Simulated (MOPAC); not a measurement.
# Run report: C₃H₄F₂, frequency calculation (part 1 of 2)

The run: frequency calculation of C₃H₄F₂, SMILES CC(F)=CF. Method and program: PM6-DH2, closed shell, dispersion DH2, COSMO solvent acetonitrile (MOPAC 23.2.5).

The geometry was optimised with PM6-DH2.

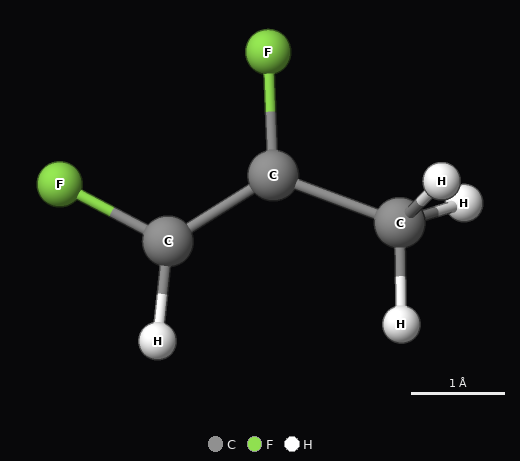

*The structure (ball-and-stick view, seen at a tilt).*

The input (input.mop):
```
PM6-DH2 THERMO(300,900,200) FORCE EPS=35.7 AUX(PRECISION=9) THREADS=1
C3H4F2 charge 0
CC(F)=CF
C 0.785197 1 -0.535663 1 0.675547 1
C 0.109301 1 0.295448 1 -0.340924 1
F 0.953926 1 0.963320 1 -1.142261 1
C -1.209044 1 0.436090 1 -0.528100 1
F -1.668473 1 1.231914 1 -1.502192 1
H 1.436274 1 -1.304620 1 0.221980 1
H 1.429158 1 0.061784 1 1.345687 1
H 0.071749 1 -1.072633 1 1.323143 1
H -2.006526 1 -0.037238 1 0.036874 1
```

Launch command:
```bash
mopac input.mop
```

Log:
```
MOPAC v23.2.5
PM6-DH2 CALCULATION RESULTS

 *  PM6-DH2    - CORRECT DISPERSION AND HYDROGEN BOND TERMS USING PM6-DH2
 *  EPS=35.7   - USE COSMO IMPLICIT SOLVATION MODEL
 *  FORCE      - FORCE CALCULATION SPECIFIED
 *  THREADS=1  - MULTI-THREADING NOT USED
 *  AUX        - OUTPUT AUXILIARY INFORMATION
 *  THERMO     - THERMODYNAMIC QUANTITIES TO BE CALCULATED
PM6-DH2 THERMO(300,900,200) FORCE EPS=35.7 AUX(PRECISION=9) THREADS=1
 C3H4F2 charge 0
 CC(F)=CF
   ATOM   CHEMICAL          X               Y               Z
  NUMBER   SYMBOL      (ANGSTROMS)     (ANGSTROMS)     (ANGSTROMS)

     1       C          0.78519700  *  -0.53566300  *   0.67554700  *
     2       C          0.10930100  *   0.29544800  *  -0.34092400  *
     3       F          0.95392600  *   0.96332000  *  -1.14226100  *
     4       C         -1.20904400  *   0.43609000  *  -0.52810000  *
     5       F         -1.66847300  *   1.23191400  *  -1.50219200  *
     6       H          1.43627400  *  -1.30462000  *   0.22198000  *
     7       H          1.42915800  *   0.06178400  *   1.34568700  *
     8       H          0.07174900  *  -1.07263300  *   1.32314300  *
     9       H         -2.00652600  *  -0.03723800  *   0.03687400  *

          CARTESIAN COORDINATES

    NO.       ATOM           X           Y           Z

     1         C          0.7852     -0.5357      0.6755
     2         C          0.1093      0.2954     -0.3409
     3         F          0.9539      0.9633     -1.1423
     4         C         -1.2090      0.4361     -0.5281
     5         F         -1.6685      1.2319     -1.5022
     6         H          1.4363     -1.3046      0.2220
     7         H          1.4292      0.0618      1.3457
     8         H          0.0717     -1.0726      1.3231
     9         H         -2.0065     -0.0372      0.0369

           Empirical Formula: C3 H4 F2  =     9 atoms

      MOLECULAR POINT GROUP   :   Cs

      RHF CALCULATION, NO. OF DOUBLY OCCUPIED LEVELS = 15

          HEAT OF FORMATION =     -91.808077 KCALS/MOLE

          CARTESIAN COORDINATE DERIVATIVES

   NUMBER  ATOM         X            Y            Z

     1       C      0.084667     0.000845    -0.035009
     2       C     -0.046168     0.063876    -0.022985
     3       F      0.024059    -0.003672     0.017116
     4       C      0.142266    -0.045936    -0.069280
     5       F     -0.116412    -0.005972     0.048700
     6       H     -0.010302    -0.034057    -0.045596
     7       H     -0.045554     0.035717     0.028676
     8       H     -0.012219    -0.017479     0.049292
     9       H     -0.020340     0.006678     0.029086

 DIPOLE           X         Y         Z       TOTAL
 POINT-CHG.    -3.732    -1.648     0.002     4.080
 HYBRID         0.430     0.380     0.001     0.574
 SUM           -3.302    -1.268     0.002     3.537

          GRADIENT NORM =   0.26615

          MOLECULAR WEIGHT =   78.06

          ROTATIONAL CONSTANTS IN CM(-1)

          A =    0.33368906   B =    0.12492334   C =    0.09246775

           PRINCIPAL MOMENTS OF INERTIA IN UNITS OF 10**(-40)*GRAM-CM**2

          A =       83.8887   B =      224.0794   C =      302.7299

          ORIENTATION OF MOLECULE IN FORCE CALCULATION

    NO.       ATOM         X         Y         Z

     1          C      -1.9601    0.1106   -0.0009
     2          C      -0.4834    0.1106   -0.0009
     3          F       0.0575    1.3391   -0.0009
     4          C       0.3280   -0.9545    0.0002
     5          F       1.6567   -0.7873    0.0020
     6          H      -2.3787    0.6204    0.8856
     7          H      -2.3799    0.6259   -0.8835
     8          H      -2.3815   -0.9087   -0.0033
     9          H       0.0378   -2.0009    0.0006

    FIRST DERIVATIVES WILL BE USED IN THE CALCULATION OF SECOND DERIVATIVES

          ESTIMATED TIME TO COMPLETE CALCULATION =        0.42 SECONDS

    FOR POINT-GROUP Cs   THERE ARE   2 UNIQUE SYMMETRY FUNCTIONS.

 STEP:   1 TIME =     0.02 SECS, INTEGRAL =      0.02 TIME LEFT: 172799.98
 STEP:   2 TIME =     0.02 SECS, INTEGRAL =      0.03 TIME LEFT: 172799.96
 STEP:   3 TIME =     0.01 SECS, INTEGRAL =      0.04 TIME LEFT: 172799.95
 STEP:   4 TIME =     0.02 SECS, INTEGRAL =      0.05 TIME LEFT: 172799.94
 STEP:   5 TIME =     0.01 SECS, INTEGRAL =      0.06 TIME LEFT: 172799.93
 STEP:   6 TIME =     0.02 SECS, INTEGRAL =      0.08 TIME LEFT: 172799.91
 STEP:   7 TIME =     0.02 SECS, INTEGRAL =      0.09 TIME LEFT: 172799.90
 STEP:   8 TIME =     0.01 SECS, INTEGRAL =      0.10 TIME LEFT: 172799.89
 STEP:   9 TIME =     0.02 SECS, INTEGRAL =      0.12 TIME LEFT: 172799.88
 STEP:  10 TIME =     0.01 SECS, INTEGRAL =      0.12 TIME LEFT: 172799.87
 STEP:  11 TIME =     0.02 SECS, INTEGRAL =      0.14 TIME LEFT: 172799.85
 STEP:  12 TIME =     0.02 SECS, INTEGRAL =      0.16 TIME LEFT: 172799.84
 STEP:  13 TIME =     0.01 SECS, INTEGRAL =      0.16 TIME LEFT: 172799.83
 STEP:  14 TIME =     0.02 SECS, INTEGRAL =      0.18 TIME LEFT: 172799.81
 STEP:  15 TIME =     0.02 SECS, INTEGRAL =      0.20 TIME LEFT: 172799.80
 STEP:  16 TIME =     0.01 SECS, INTEGRAL =      0.20 TIME LEFT: 172799.79
 STEP:  17 TIME =     0.01 SECS, INTEGRAL =      0.21 TIME LEFT: 172799.78
 STEP:  18 TIME =     0.02 SECS, INTEGRAL =      0.23 TIME LEFT: 172799.77
 STEP:  19                       INTEGRAL =      0.23 TIME LEFT: 172799.77
 STEP:  20                       INTEGRAL =      0.23 TIME LEFT: 172799.77
 STEP:  21                       INTEGRAL =      0.23 TIME LEFT: 172799.77
 STEP:  22 TIME =     0.01 SECS, INTEGRAL =      0.23 TIME LEFT: 172799.76
 STEP:  23 TIME =     0.02 SECS, INTEGRAL =      0.25 TIME LEFT: 172799.74
 STEP:  24 TIME =     0.01 SECS, INTEGRAL =      0.26 TIME LEFT: 172799.73
 STEP:  25 TIME =     0.02 SECS, INTEGRAL =      0.27 TIME LEFT: 172799.72
 STEP:  26 TIME =     0.01 SECS, INTEGRAL =      0.28 TIME LEFT: 172799.71
 STEP:  27 TIME =     0.02 SECS, INTEGRAL =      0.30 TIME LEFT: 172799.70

(To convert to Hartree/Bohr^2, multiply by (10^(-21) x N x a0^2)/(4.184 x 627.51) =  0.0642)

           FORCE MATRIX IN MILLIDYNES/ANGSTROM

                  C  1       C  2       F  3       C  4       F  5       H  6
 ------------------------------------------------------------------------------
     C    1  11.388908
     C    2   4.141711  17.314075
     F    3   0.850601   5.773817   7.227939
     C    4   0.727317   9.042082   1.142575  16.215367
     F    5   0.162932   1.029767   0.076171   6.299670   7.621832
     H    6   3.355814   0.687155   0.024600   0.033190   0.023985   4.140152
     H    7   3.361483   0.684390   0.023579   0.033558   0.024930   0.428713
     H    8   3.380571   0.659243   0.076443   0.040515   0.021203   0.414037
     H    9   0.039050   0.682636   0.146702   3.388848   0.716771   0.008254

                  H  7       H  8       H  9
 ------------------------------------------
     H    7   4.140152
     H    8   0.413110   4.166830
     H    9   0.007955   0.016961   4.184644

          HEAT OF FORMATION =     -91.808077 KCALS/MOLE

          ZERO POINT ENERGY      37.028 KCAL/MOL

           NORMAL COORDINATE ANALYSIS (Total motion = 1 Angstrom)

   Root No.       1         2         3         4         5         6         7         8

                 1 A"      1 A'      2 A"      2 A'      3 A"      3 A'      4 A"      4 A'

                 151.8     215.5     233.1     371.3     504.7     567.8     797.1     962.4

           1    0.0000   -0.0315    0.0000    0.0011   -0.0000    0.1287   -0.0000   -0.1062
           2    0.0000    0.0609   -0.0000   -0.0940   -0.0000    0.0005    0.0000   -0.0327
           3   -0.0109   -0.0001   -0.0627    0.0001    0.0003    0.0001    0.0053   -0.0001
           4   -0.0000   -0.0382   -0.0000   -0.0002   -0.0001    0.0915   -0.0000    0.0123
           5    0.0000   -0.0724    0.0000    0.0562    0.0001   -0.0213    0.0000   -0.0410
           6    0.0085    0.0000    0.0598   -0.0000    0.1732    0.0001    0.0180    0.0000
           7   -0.0000    0.0856   -0.0000    0.0922    0.0000   -0.0485   -0.0000    0.0457
           8    0.0000   -0.1229    0.0000    0.0156   -0.0000    0.0433    0.0000    0.1125
           9    0.0248    0.0002    0.0176    0.0000   -0.0515   -0.0000    0.0105   -0.0000
          10    0.0000   -0.0135   -0.0001   -0.0498    0.0001   -0.0406    0.0001   -0.0035
          11   -0.0000   -0.0514    0.0001    0.0222   -0.0000   -0.1103   -0.0001   -0.1130
          12   -0.0072   -0.0000    0.1092   -0.0000   -0.0736    0.0000   -0.1363    0.0001
          13    0.0000   -0.0337    0.0001   -0.0575   -0.0000   -0.0835   -0.0000    0.0266
          14   -0.0000    0.1507   -0.0000    0.0180    0.0000    0.0426    0.0000    0.0067
          15   -0.0137   -0.0001   -0.0807   -0.0000    0.0135   -0.0001    0.0210    0.0000
          16   -0.0244    0.0156   -0.0915   -0.0703   -0.1683    0.1472   -0.0173   -0.0414
          17    0.2656    0.1016   -0.0393   -0.1599   -0.0124    0.0150    0.0004    0.0406
          18   -0.1770    0.0001   -0.0856    0.0005   -0.0798    0.0027   -0.0042   -0.0136
          19    0.0246    0.0156    0.0916   -0.0703    0.1684    0.1472    0.0173   -0.0414
          20   -0.2658    0.1018    0.0392   -0.1600    0.0122    0.0151   -0.0004    0.0407
          21   -0.1766   -0.0002   -0.0856   -0.0004   -0.0796   -0.0025   -0.0042    0.0135
          22   -0.0002   -0.1226    0.0001    0.1427    0.0001    0.0933    0.0000   -0.2573
          23    0.0002    0.0987   -0.0001   -0.1577   -0.0001    0.0156   -0.0000    0.0461
          24    0.2774   -0.0003   -0.1569    0.0003   -0.1073    0.0000   -0.0058   -0.0002
          25    0.0000    0.1040   -0.0001   -0.0735    0.0001   -0.0389   -0.0005    0.1383
          26   -0.0000   -0.0764    0.0002    0.0302   -0.0001   -0.1033    0.0005   -0.1493
          27   -0.0173   -0.0000    0.2504   -0.0000   -0.2072   -0.0000    0.7674    0.0001

   Root No.       9        10        11        12        13        14        15        16

                 5 A"      5 A'      6 A"      6 A'      7 A'      8 A'      9 A'     10 A'

                 994.5     996.0    1181.6    1185.2    1187.7    1282.4    1300.1    1357.3

           1   -0.0000   -0.0169    0.0000    0.0103    0.0136   -0.0204    0.0804   -0.0882
           2    0.0000    0.0707   -0.0000   -0.0292    0.0170    0.0128   -0.0022   -0.0210
           3    0.0847   -0.0000   -0.0275    0.0000    0.0000    0.0000    0.0001   -0.0000
           4    0.0000    0.0099    0.0000   -0.0070   -0.0260    0.0624   -0.0214    0.1796
           5   -0.0000    0.0004   -0.0000    0.0002   -0.0132   -0.0399    0.0108    0.1613
           6   -0.0635   -0.0000   -0.0104   -0.0000   -0.0000    0.0001   -0.0000    0.0000
           7   -0.0000   -0.0067   -0.0000    0.0002    0.0050    0.0022   -0.0006   -0.0366
           8    0.0000    0.0007    0.0000    0.0008    0.0102    0.0042   -0.0019   -0.0783
           9    0.0034   -0.0000    0.0005   -0.0000   -0.0000   -0.0000   -0.0000   -0.0000
          10    0.0000   -0.0053    0.0000    0.0059    0.0212    0.1288   -0.0359   -0.0371
          11    0.0000   -0.0437    0.0000    0.0091    0.0368    0.0253   -0.0027   -0.0166
          12    0.0053    0.0000    0.0005   -0.0000   -0.0000    0.0001    0.0000    0.0000
          13    0.0000    0.0154    0.0000   -0.0136   -0.0425   -0.0769    0.0192    0.0012
          14    0.0000    0.0022    0.0000   -0.0069   -0.0205   -0.0056    0.0006    0.0000
          15    0.0019   -0.0000    0.0000   -0.0000   -0.0000   -0.0001    0.0000   -0.0000
          16   -0.3003   -0.1914   -0.1867   -0.0824    0.0739   -0.1819   -0.2107   -0.0243
          17    0.0285   -0.1165   -0.2128    0.2286   -0.1085   -0.0465   -0.0775    0.0069
          18   -0.1141    0.0063    0.0214   -0.1817    0.0987   -0.0522   -0.0839   -0.0018
          19    0.3006   -0.1913    0.1867   -0.0827    0.0740   -0.1820   -0.2108   -0.0244
          20   -0.0286   -0.1165    0.2128    0.2289   -0.1086   -0.0465   -0.0774    0.0069
          21   -0.1137   -0.0064    0.0214    0.1813   -0.0985    0.0521    0.0837    0.0018
          22    0.0000    0.3023   -0.0002    0.1374   -0.0232   -0.1298   -0.2639   -0.2003
          23   -0.0001   -0.0893    0.0002   -0.0687    0.0212    0.0586    0.1326    0.0663
          24   -0.1920    0.0002    0.3922    0.0001   -0.0000   -0.0000   -0.0002   -0.0001
          25    0.0000    0.0642    0.0000    0.1706    0.4789   -0.1337    0.0596    0.2667
          26    0.0000   -0.0597   -0.0000   -0.0370   -0.0944    0.0812   -0.0227   -0.0782
          27    0.0040    0.0001    0.0011    0.0001    0.0004   -0.0001    0.0001    0.0003

   Root No.      17        18        19        20        21

                11 A'      7 A"     12 A'     13 A'     14 A'

                1814.5    2654.8    2660.6    2708.7    2774.1

           1    0.0389    0.0000    0.0004    0.0026   -0.0241
           2   -0.0145   -0.0000   -0.0480    0.0001   -0.0011
           3    0.0000   -0.0539    0.0001    0.0000   -0.0000
           4   -0.1914    0.0000    0.0008   -0.0009   -0.0066
           5    0.2444   -0.0000   -0.0037   -0.0035    0.0001
           6   -0.0003   -0.0027    0.0000    0.0000   -0.0000
           7   -0.0066   -0.0000    0.0004    0.0003    0.0002
           8   -0.0218    0.0000    0.0004    0.0014    0.0004
           9    0.0000   -0.0001    0.0000    0.0000   -0.0001
          10    0.2039    0.0000   -0.0011   -0.0129    0.0001
          11   -0.1890    0.0000    0.0011   -0.0617   -0.0041
          12    0.0002   -0.0000   -0.0000    0.0000    0.0001
          13   -0.0273    0.0000    0.0000   -0.0020    0.0001
          14   -0.0015    0.0000    0.0000   -0.0015   -0.0001
          15   -0.0000   -0.0000   -0.0000   -0.0000    0.0000
          16    0.0624   -0.1913   -0.1008   -0.0150    0.1132
          17    0.0224    0.2197    0.0917    0.0185   -0.1393
          18    0.0376    0.3527    0.2013    0.0335   -0.2423
          19    0.0624    0.1908   -0.1005   -0.0150    0.1129
          20    0.0223   -0.2192    0.0914    0.0185   -0.1391
          21   -0.0376    0.3533   -0.2015   -0.0335    0.2426
          22   -0.0284    0.0000    0.1927   -0.0125    0.1214
          23    0.0196   -0.0000    0.4154   -0.0370    0.2941
          24   -0.0000   -0.0283   -0.0001    0.0000   -0.0001
          25   -0.0713    0.0000   -0.0008    0.2091    0.0110
          26   -0.1124   -0.0000   -0.0019    0.7779    0.0418
          27    0.0000   -0.0000   -0.0000   -0.0004    0.0001

           MASS-WEIGHTED COORDINATE ANALYSIS (NORMAL COORDINATES)

   Root No.       1         2         3         4         5         6         7         8

                 1 A"      1 A'      2 A"      2 A'      3 A"      3 A'      4 A"      4 A'

                 151.8     215.5     233.1     371.3     504.7     567.8     797.1     962.4

           1    0.0000   -0.1035    0.0002    0.0053   -0.0000    0.5039   -0.0000   -0.4292
           2    0.0000    0.1999   -0.0002   -0.4483   -0.0001    0.0021    0.0000   -0.1320
           3   -0.0690   -0.0003   -0.3119    0.0004    0.0012    0.0003    0.0200   -0.0002
           4   -0.0000   -0.1254   -0.0002   -0.0010   -0.0005    0.3583   -0.0000    0.0498
           5    0.0000   -0.2379    0.0002    0.2681    0.0005   -0.0832    0.0000   -0.1657
           6    0.0536    0.0001    0.2973   -0.0002    0.7720    0.0003    0.0684    0.0001
           7   -0.0001    0.3537   -0.0001    0.5527    0.0001   -0.2390   -0.0000    0.2322
           8    0.0001   -0.5076    0.0001    0.0935   -0.0002    0.2131    0.0000    0.5715
           9    0.1964    0.0008    0.1101    0.0000   -0.2888   -0.0001    0.0504   -0.0001
          10    0.0000   -0.0442   -0.0003   -0.2374    0.0002   -0.1588    0.0003   -0.0140
          11   -0.0000   -0.1689    0.0004    0.1057   -0.0002   -0.4317   -0.0003   -0.4564
          12   -0.0454   -0.0001    0.5431   -0.0001   -0.3283    0.0001   -0.5179    0.0002
          13    0.0000   -0.1393    0.0003   -0.3446   -0.0000   -0.4114   -0.0001    0.1350
          14   -0.0001    0.6226   -0.0003    0.1081    0.0001    0.2097    0.0001    0.0340
          15   -0.1088   -0.0005   -0.5045   -0.0003    0.0760   -0.0004    0.1002    0.0000
          16   -0.0445    0.0149   -0.1318   -0.0971   -0.2173    0.1669   -0.0190   -0.0485
          17    0.4847    0.0967   -0.0567   -0.2209   -0.0160    0.0170    0.0004    0.0476
          18   -0.3230    0.0001   -0.1233    0.0007   -0.1030    0.0031   -0.0046   -0.0160
          19    0.0449    0.0149    0.1319   -0.0971    0.2175    0.1669    0.0191   -0.0485
          20   -0.4851    0.0969    0.0565   -0.2210    0.0158    0.0171   -0.0004    0.0476
          21   -0.3223   -0.0002   -0.1232   -0.0005   -0.1028   -0.0029   -0.0046    0.0158
          22   -0.0003   -0.1166    0.0001    0.1971    0.0001    0.1058    0.0000   -0.3011
          23    0.0004    0.0939   -0.0002   -0.2179   -0.0001    0.0177   -0.0000    0.0539
          24    0.5063   -0.0002   -0.2260    0.0004   -0.1386    0.0000   -0.0064   -0.0003
          25    0.0000    0.0990   -0.0002   -0.1015    0.0002   -0.0442   -0.0005    0.1619
          26   -0.0000   -0.0727    0.0002    0.0418   -0.0002   -0.1172    0.0006   -0.1747
          27   -0.0315   -0.0000    0.3607   -0.0000   -0.2676   -0.0000    0.8446    0.0002

   Root No.       9        10        11        12        13        14        15        16

                 5 A"      5 A'      6 A"      6 A'      7 A'      8 A'      9 A'     10 A'

                 994.5     996.0    1181.6    1185.2    1187.7    1282.4    1300.1    1357.3
```

The MOPAC run behind this (9 atoms in its input) took 0.34 s of wall time on one thread of Arm Neoverse N1. The host was shared with other jobs.
